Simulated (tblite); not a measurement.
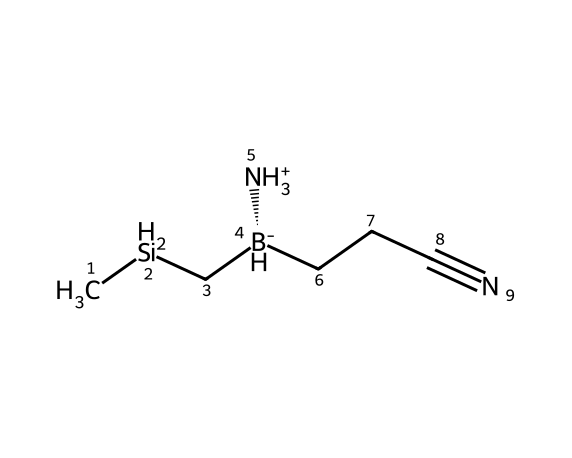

A structural formula, with wedges where it has stereocentres; small numbers name the atoms. The configuration is that of a computed structure (GFN2-xTB).

Assign CIP descriptors.

B4: R.

Give a SMILES with the stereochemistry.

C[SiH2]C[B@H-]([NH3+])CCC#N

Time and hardware: the GFN2-xTB harmonic vibrations run behind this (24 atoms in its input) took 0.98 s of wall time on one thread of Intel Xeon 6975P-C, with a peak memory of 0.19 GiB. The host was shared, so the time is rough.
